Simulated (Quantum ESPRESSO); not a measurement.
# PbF2 (invented, CdI2 type): band edges, effective masses and transport, part 2 of 5

How do electrons and holes move in PbF2 (invented, CdI2 type)? Find the band edges, their curvature and the transport coefficients against doping.

Quantum ESPRESSO 7.5; DFT PBE, scalar-relativistic, plane waves, SSSP efficiency pseudopotentials.

So far, gap on the ground-state mesh (eV): step 2 (a first look on a coarse mesh) 3.27.

### 3. Relaxing the structure

Band edges move by tens of meV for each per cent of volume, so cell and ions are relaxed before anything is read from the bands.

Input file relax.in:

```
&CONTROL
  calculation   = 'vc-relax'
  prefix        = 'x'
  outdir        = './tmp'
  pseudo_dir    = './pseudo'
  tprnfor       = .true.
  tstress       = .true.
  forc_conv_thr = 2.0d-05
  etot_conv_thr = 1.0d-07
  nstep         = 40
/
&SYSTEM
  ibrav       = 0
  nat         = 3
  ntyp        = 2
  ecutwfc     = 60.0
  ecutrho     = 480.0
  occupations = 'fixed'
  nbnd        = 16
/
&ELECTRONS
  conv_thr         = 1.0d-11
  mixing_beta      = 0.7
  electron_maxstep = 100
/
&IONS
/
&CELL
  press_conv_thr = 0.1
/
ATOMIC_SPECIES
 Pb    207.2000  Pb.upf
 F      18.9984  F.upf
CELL_PARAMETERS angstrom
     3.563820650    0.000000000    0.000000000
    -1.781910325    3.086359217    0.000000000
     0.000000000    0.000000000    5.809850000
ATOMIC_POSITIONS crystal
 Pb     0.000000000   0.000000000   0.000000000
 F      0.333333333   0.666666667   0.250424000
 F      0.666666667   0.333333333   0.749576000
K_POINTS automatic
 6 6 4 0 0 0
```

Launch:

```console
$ OMP_NUM_THREADS=1 mpirun -n 4 pw.x -nk 4 -in relax.in > relax.out
```

Log:

```text
[banner, memory and clock lines left out]
Program PWSCF v.7.5

     file Pb.upf: wavefunction(s)  6S renormalized
     Message from routine setup:
     using ibrav=0 with symmetry is DISCOURAGED, use correct ibrav instead

     G-vector sticks info

     bravais-lattice index     =            0
     lattice parameter (alat)  =       6.7346  a.u.
     unit-cell volume          =     431.2448 (a.u.)^3
     number of atoms/cell      =            3
     number of atomic types    =            2
     number of electrons       =        28.00
     number of Kohn-Sham states=           16
     kinetic-energy cutoff     =      60.0000  Ry
     charge density cutoff     =     480.0000  Ry
     scf convergence threshold =      1.0E-11
     mixing beta               =       0.7000
     number of iterations used =            8  plain     mixing
     energy convergence thresh.=      1.0E-07
     force convergence thresh. =      2.0E-05
     press convergence thresh. =      1.0E-01
     Exchange-correlation=  SLA  PW   PBX  PBC
                           (   1   4   3   4   0   0   0)
     nstep                     =           40

     celldm(1)=   6.734645  celldm(2)=   0.000000  celldm(3)=   0.000000
     celldm(4)=   0.000000  celldm(5)=   0.000000  celldm(6)=   0.000000

     crystal axes: (cart. coord. in units of alat)
               a(1) = (   1.000000   0.000000   0.000000 )
               a(2) = (  -0.500000   0.866025   0.000000 )
               a(3) = (   0.000000   0.000000   1.630231 )

     reciprocal axes: (cart. coord. in units 2 pi/alat)
               b(1) = (  1.000000  0.577350 -0.000000 )
               b(2) = (  0.000000  1.154701  0.000000 )
               b(3) = (  0.000000 -0.000000  0.613410 )

     PseudoPot. # 1 for Pb read from file:
     ./pseudo/Pb.upf
     Pseudo is Projector augmented-wave + core cor, Zval = 14.0
     Shape of augmentation charge: PSQ
     Using radial grid of 1281 points,  6 beta functions with:
                l(1) =   0
                l(2) =   0
                l(3) =   1
                l(4) =   1
                l(5) =   2
                l(6) =   2
     Q(r) pseudized with 0 coefficients

     PseudoPot. # 2 for F  read from file:
     ./pseudo/F.upf
     Pseudo is Ultrasoft, Zval =  7.0
     Using radial grid of  799 points,  4 beta functions with:
                l(1) =   0
                l(2) =   0
                l(3) =   1
                l(4) =   1
     Q(r) pseudized with  8 coefficients,  rinner =    0.950   0.950   0.950

     atomic species   valence    mass     pseudopotential
     Pb               14.00   207.20000     Pb( 1.00)
     F                 7.00    18.99840     F ( 1.00)

     12 Sym. Ops., with inversion, found

   Cartesian axes

     site n.     atom                  positions (alat units)
         1        Pb     tau(   1) = (   0.0000000   0.0000000   0.0000000  )
         2        F      tau(   2) = (  -0.0000000   0.5773503   0.4082489  )
         3        F      tau(   3) = (   0.5000000   0.2886751   1.2219818  )

     number of k points=    24
                       cart. coord. in units 2pi/alat
        k(    1) = (   0.0000000   0.0000000   0.0000000), wk =   0.0138889
        k(    2) = (   0.0000000   0.0000000   0.1533525), wk =   0.0277778
        k(    3) = (   0.0000000   0.0000000  -0.3067050), wk =   0.0138889
        k(    4) = (   0.0000000   0.1924501   0.0000000), wk =   0.0833333
        k(    5) = (   0.0000000   0.1924501   0.1533525), wk =   0.0833333
        k(    6) = (   0.0000000   0.1924501  -0.3067050), wk =   0.0833333
        k(    7) = (   0.0000000   0.3849002   0.0000000), wk =   0.0833333
        k(    8) = (   0.0000000   0.3849002   0.1533525), wk =   0.0833333
        k(    9) = (   0.0000000   0.3849002  -0.3067050), wk =   0.0833333
        k(   10) = (   0.0000000  -0.5773503   0.0000000), wk =   0.0416667
        k(   11) = (   0.0000000  -0.5773503   0.1533525), wk =   0.0833333
        k(   12) = (   0.0000000  -0.5773503  -0.3067050), wk =   0.0416667
        k(   13) = (   0.1666667   0.2886751   0.0000000), wk =   0.0833333
        k(   14) = (   0.1666667   0.2886751   0.1533525), wk =   0.1666667
        k(   15) = (   0.1666667   0.2886751  -0.3067050), wk =   0.0833333
        k(   16) = (   0.1666667   0.4811252   0.0000000), wk =   0.1666667
[...]
Dense  grid:    76571 G-vectors     FFT dimensions: (  48,  48,  80)

     Smooth grid:    27163 G-vectors     FFT dimensions: (  36,  36,  60)

     Initial potential from superposition of free atoms

     starting charge      27.9976, renormalised to      28.0000
     Starting wfcs are   17 randomized atomic wfcs
     Checking if some PAW data can be deallocated...

     per-process dynamical memory:    56.0 Mb

     Self-consistent Calculation

     iteration #  1     ecut=    60.00 Ry     beta= 0.70
     Davidson diagonalization with overlap
     ethr =  1.00E-02,  avg # of iterations =  2.0

     total energy              =    -967.58124502 Ry
     estimated scf accuracy    <       0.63120293 Ry

     iteration #  2     ecut=    60.00 Ry     beta= 0.70
     Davidson diagonalization with overlap
     ethr =  2.25E-03,  avg # of iterations =  4.0

     total energy              =    -967.56628934 Ry
     estimated scf accuracy    <       1.75591194 Ry

     iteration #  3     ecut=    60.00 Ry     beta= 0.70
     Davidson diagonalization with overlap
     ethr =  2.25E-03,  avg # of iterations =  2.9

     total energy              =    -967.91660955 Ry
     estimated scf accuracy    <       0.01350759 Ry

     iteration #  4     ecut=    60.00 Ry     beta= 0.70
     Davidson diagonalization with overlap
     ethr =  4.82E-05,  avg # of iterations =  5.4

     total energy              =    -967.92403479 Ry
     estimated scf accuracy    <       0.00387519 Ry

     iteration #  5     ecut=    60.00 Ry     beta= 0.70
     Davidson diagonalization with overlap
     ethr =  1.38E-05,  avg # of iterations =  3.6

     total energy              =    -967.92466247 Ry
     estimated scf accuracy    <       0.00014876 Ry

     iteration #  6     ecut=    60.00 Ry     beta= 0.70
     Davidson diagonalization with overlap
     ethr =  5.31E-07,  avg # of iterations =  5.8

     total energy              =    -967.92484130 Ry
     estimated scf accuracy    <       0.00002770 Ry

     iteration #  7     ecut=    60.00 Ry     beta= 0.70
     Davidson diagonalization with overlap
     ethr =  9.89E-08,  avg # of iterations =  4.3

     total energy              =    -967.92484481 Ry
     estimated scf accuracy    <       0.00000622 Ry

[...]
Using radial grid of 1281 points,  6 beta functions with:
                l(1) =   0
                l(2) =   0
                l(3) =   1
                l(4) =   1
                l(5) =   2
                l(6) =   2
     Q(r) pseudized with 0 coefficients

     PseudoPot. # 2 for F  read from file:
     ./pseudo/F.upf
     Pseudo is Ultrasoft, Zval =  7.0
     Using radial grid of  799 points,  4 beta functions with:
                l(1) =   0
                l(2) =   0
                l(3) =   1
                l(4) =   1
     Q(r) pseudized with  8 coefficients,  rinner =    0.950   0.950   0.950

     atomic species   valence    mass     pseudopotential
     Pb               14.00   207.20000     Pb( 1.00)
     F                 7.00    18.99840     F ( 1.00)

     12 Sym. Ops., with inversion, found

   Cartesian axes

     site n.     atom                  positions (alat units)
         1        Pb     tau(   1) = (  -0.0000000   0.0000000   0.0000000  )
         2        F      tau(   2) = (  -0.0000000   0.6452277   0.2816114  )
         3        F      tau(   3) = (   0.5587836   0.3226139   1.1438443  )

     number of k points=    24
                       cart. coord. in units 2pi/alat
[...]
k(   17) = (   0.1491335   0.4305112   0.1753825), wk =   0.1666667
        k(   18) = (   0.1491335   0.4305112  -0.3507650), wk =   0.1666667
        k(   19) = (   0.2982669   0.5166135   0.0000000), wk =   0.0277778
        k(   20) = (   0.2982669   0.5166135   0.1753825), wk =   0.0555556
        k(   21) = (   0.2982669   0.5166135  -0.3507650), wk =   0.0277778
        k(   22) = (   0.0000000   0.1722045  -0.1753825), wk =   0.0833333
        k(   23) = (   0.0000000   0.3444090  -0.1753825), wk =   0.0833333
        k(   24) = (  -0.1491335   0.4305112  -0.1753825), wk =   0.1666667

     Dense  grid:    83677 G-vectors     FFT dimensions: (  54,  54,  72)

     Smooth grid:    29477 G-vectors     FFT dimensions: (  40,  40,  48)

     Initial potential from superposition of free atoms

     starting charge      27.9976, renormalised to      28.0000
     Starting wfcs are   17 randomized atomic wfcs
     Checking if some PAW data can be deallocated...

     per-process dynamical memory:    69.0 Mb

     Self-consistent Calculation

[...]
total energy              =    -967.96755794 Ry
[...]
iteration # 22     ecut=    60.00 Ry     beta= 0.70
     Davidson diagonalization with overlap
     ethr =  7.02E-13,  avg # of iterations =  1.0

     total energy              =    -967.96755794 Ry
     estimated scf accuracy    <          3.1E-10 Ry

     iteration # 23     ecut=    60.00 Ry     beta= 0.70
     Davidson diagonalization with overlap
     ethr =  7.02E-13,  avg # of iterations =  1.0

     total energy              =    -967.96755794 Ry
     estimated scf accuracy    <          2.5E-10 Ry

     iteration # 24     ecut=    60.00 Ry     beta= 0.70
     Davidson diagonalization with overlap
     ethr =  7.02E-13,  avg # of iterations =  1.0

     total energy              =    -967.96755794 Ry
     estimated scf accuracy    <          1.8E-10 Ry

     iteration # 25     ecut=    60.00 Ry     beta= 0.70
     Davidson diagonalization with overlap
     ethr =  6.33E-13,  avg # of iterations =  1.0

     total energy              =    -967.96755794 Ry
     estimated scf accuracy    <          1.4E-10 Ry

     iteration # 26     ecut=    60.00 Ry     beta= 0.70
     Davidson diagonalization with overlap
     ethr =  4.99E-13,  avg # of iterations =  1.0

     total energy              =    -967.96755794 Ry
     estimated scf accuracy    <          6.3E-11 Ry

     iteration # 27     ecut=    60.00 Ry     beta= 0.70
     Davidson diagonalization with overlap
     ethr =  2.24E-13,  avg # of iterations =  1.0

     total energy              =    -967.96755794 Ry
     estimated scf accuracy    <          2.9E-11 Ry

     iteration # 28     ecut=    60.00 Ry     beta= 0.70
     Davidson diagonalization with overlap
     ethr =  1.05E-13,  avg # of iterations =  3.0

     total energy              =    -967.96755794 Ry
     estimated scf accuracy    <          8.1E-13 Ry

     iteration # 29     ecut=    60.00 Ry     beta= 0.70
     Davidson diagonalization with overlap
     ethr =  1.00E-13,  avg # of iterations =  1.0

     End of self-consistent calculation

[...]
k =-0.0000-0.0000-0.3508 (  3744 PWs)   bands (ev):

[...]
k = 0.0000 0.1722-0.3508 (  3722 PWs)   bands (ev):

[...]
k = 0.0000 0.3444 0.0000 (  3702 PWs)   bands (ev):

[...]
k = 0.0000 0.3444 0.1754 (  3695 PWs)   bands (ev):

[...]
k = 0.0000 0.3444-0.3508 (  3692 PWs)   bands (ev):

[...]
k =-0.0000-0.5166-0.0000 (  3678 PWs)   bands (ev):

[...]
k =-0.0000-0.5166 0.1754 (  3690 PWs)   bands (ev):

[...]
k =-0.0000-0.5166-0.3508 (  3680 PWs)   bands (ev):

[...]
k = 0.1491 0.2583 0.0000 (  3693 PWs)   bands (ev):

[...]
k = 0.1491 0.2583 0.1754 (  3706 PWs)   bands (ev):

[...]
k = 0.1491 0.2583-0.3508 (  3700 PWs)   bands (ev):

[...]
k = 0.1491 0.4305 0.0000 (  3692 PWs)   bands (ev):

[...]
k = 0.1491 0.4305 0.1754 (  3701 PWs)   bands (ev):

[...]
k = 0.1491 0.4305-0.3508 (  3700 PWs)   bands (ev):

[...]
k = 0.2983 0.5166 0.0000 (  3687 PWs)   bands (ev):

[...]
k = 0.2983 0.5166 0.1754 (  3654 PWs)   bands (ev):

[...]
k = 0.2983 0.5166-0.3508 (  3702 PWs)   bands (ev):

   -18.4401 -18.4401 -12.6477 -12.6138 -12.6138 -12.4371 -12.4371  -4.1460
    -0.9485  -0.9485  -0.3212   0.6035   0.6035   2.2260   7.1902   8.4723

          k = 0.0000 0.1722-0.1754 (  3686 PWs)   bands (ev):

   -18.5889 -18.3266 -12.6659 -12.6229 -12.6060 -12.5639 -12.5500  -3.6320
    -0.4421  -0.3554   0.1849   0.2493   0.4903   1.1927   6.0591   8.7382

          k = 0.0000 0.3444-0.1754 (  3695 PWs)   bands (ev):

   -18.5081 -18.3888 -12.6634 -12.6291 -12.6098 -12.5173 -12.4403  -3.9729
    -0.8744  -0.6779   0.2365   0.3481   0.5365   1.8015   6.4904   7.9596

          k =-0.1491 0.4305-0.1754 (  3701 PWs)   bands (ev):

   -18.4641 -18.4222 -12.6582 -12.6205 -12.6122 -12.4857 -12.4101  -4.1200
    -0.9767  -0.7839  -0.0058   0.4413   0.5648   2.0739   6.9862   7.9270

     highest occupied, lowest unoccupied level (ev):     2.2260    5.2697

!    total energy              =    -967.96755794 Ry
     estimated scf accuracy    <          4.4E-14 Ry

     The total energy is the sum of the following terms:
     one-electron contribution =    -128.69287332 Ry
     hartree contribution      =      82.48307186 Ry
     xc contribution           =     -63.04187396 Ry
     ewald contribution        =    -130.27742826 Ry
     one-center paw contrib.   =    -728.43845426 Ry

     convergence has been achieved in  29 iterations

     Forces acting on atoms (cartesian axes, Ry/au):

     atom    1 type  1   force =     0.00000000    0.00000000    0.00000000
     atom    2 type  2   force =     0.00000000   -0.00000000   -0.00003801
     atom    3 type  2   force =     0.00000000   -0.00000000    0.00003801

     Total force =     0.000054     Total SCF correction =     0.000000

     Computing stress (Cartesian axis) and pressure

          total   stress  (Ry/bohr**3)                   (kbar)     P=       -0.01
   0.00000052   0.00000000   0.00000000            0.08        0.00        0.00
   0.00000000   0.00000052   0.00000000            0.00        0.08        0.00
   0.00000000   0.00000000  -0.00000131            0.00        0.00       -0.19

     XML data file, charge density, pseudopotentials, collected wavefunctions
```

Elapsed: 6.5 min, on 4 MPI ranks of Arm Neoverse V1, shared host; peak memory 0.18 GiB; 26 min of CPU time.

The steps of the relaxation (22 of 25):

| step | energy less that of the first step (eV) | largest force (eV/Å) | volume (Å³) |
| --- | --- | --- | --- |
| 1 | 0.0000 | 0.8786 | 63.90 |
| 2 | -0.0849 | 0.7727 | 64.19 |
| 3 | -0.1710 | 0.6727 | 64.59 |
| 4 | -0.2849 | 0.5497 | 65.28 |
| 6 | -0.5375 | 0.2497 | 67.63 |
| 7 | -0.5710 | 0.1377 | 68.24 |
| 8 | -0.5733 | 0.0995 | 68.02 |
| 9 | -0.5755 | 0.0357 | 67.48 |
| 10 | -0.5758 | 0.0080 | 67.19 |
| 11 | -0.5759 | 0.0072 | 67.17 |
| 12 | -0.5759 | 0.0078 | 67.18 |
| 14 | -0.5759 | 0.0090 | 67.27 |
| 15 | -0.5759 | 0.0094 | 67.38 |
| 16 | -0.5760 | 0.0096 | 67.55 |
| 17 | -0.5761 | 0.0093 | 67.83 |
| 18 | -0.5762 | 0.0080 | 68.28 |
| 19 | -0.5764 | 0.0052 | 68.99 |
| 20 | -0.5765 | 0.0017 | 69.77 |
| 22 | -0.5765 | 0.0006 | 69.91 |
| 23 | -0.5765 | 0.0002 | 69.82 |
| 24 | -0.5765 | 0.0000 | 69.79 |
| 25 | -0.5811 | 0.0010 | 69.79 |

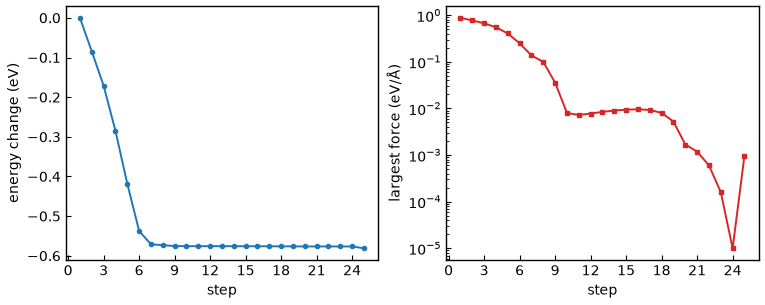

Energy and largest force along the relaxation.

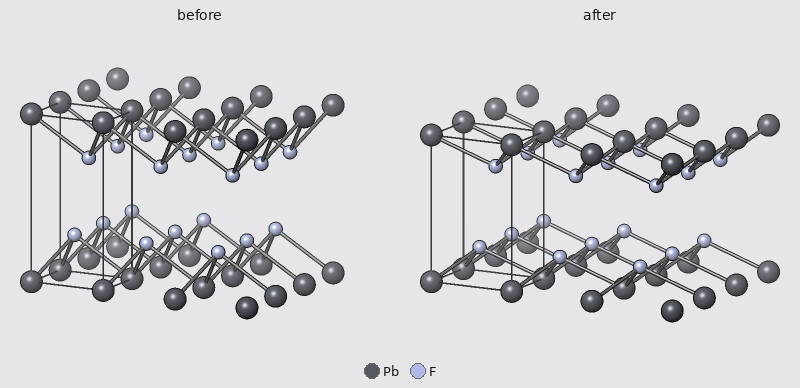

Before and after, at one scale. Bonds to atoms that aren't drawn are left out.

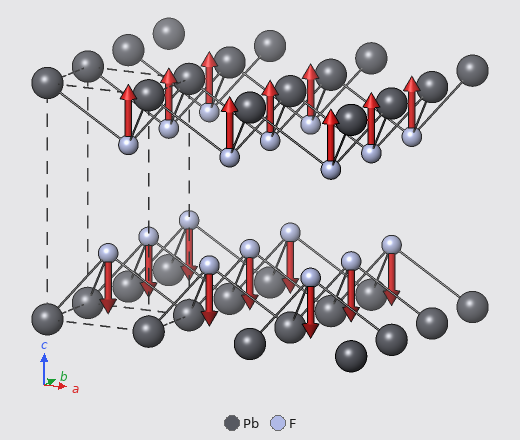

Displacements in the relaxation, exaggerated, measured against the changing cell; the longest in the cell stands for 0.27 Å. Bonds to atoms that aren't drawn are left out. 3×3×1 cells are drawn. Some periodic images of atoms are drawn too.

| cell as run | before | after | change |
| --- | --- | --- | --- |
| a (Å) | 3.564 | 3.983 | +11.8 % |
| b (Å) | 3.564 | 3.983 | +11.8 % |
| c (Å) | 5.810 | 5.080 | -12.6 % |
| volume (Å³/atom) | 21.30 | 23.26 | +9.2 % |

The atoms that moved most (Å, as changes of fractional coordinates times the final cell):

| atom | dx | dy | dz | length |
| --- | --- | --- | --- | --- |
| F3 | 0.000 | 0.000 | 0.269 | 0.269 |
| F2 | 0.000 | 0.000 | -0.269 | 0.269 |

The relaxed structure:

```
Pb F
1.0
     3.98281    0.00000    0.00000
    -1.99140    3.44921    0.00000
     0.00000    0.00000    5.08007
Pb F
1 2
Direct
  0.00000 0.00000 0.00000
  0.33333 0.66667 0.19756
  0.66667 0.33333 0.80244
```

Numbers from this step:

```
free energy                  : -13169.8695 eV
energy per atom              : -4389.9565 eV
volume per atom              : 23.26 Å³
pressure                     : -1.00e-3 GPa
gap on the ground-state mesh : 3.044 eV
```

The relaxation ends with a largest force of 9.8e-4 eV/Å.

(Continued in part 3 of 5.)

[Launcher and loader lines and one remark on files are left out of these logs.]

[Logs are printed without paths, hosts, clocks, repeated set-up lines and the standing remarks that a program may print on its own settings, such as how far it seeks lower states.]

[Hosts, paths, dates, database ids (printed as entryN), source tags and the programs' standing remarks are cut or masked in the printed files.]
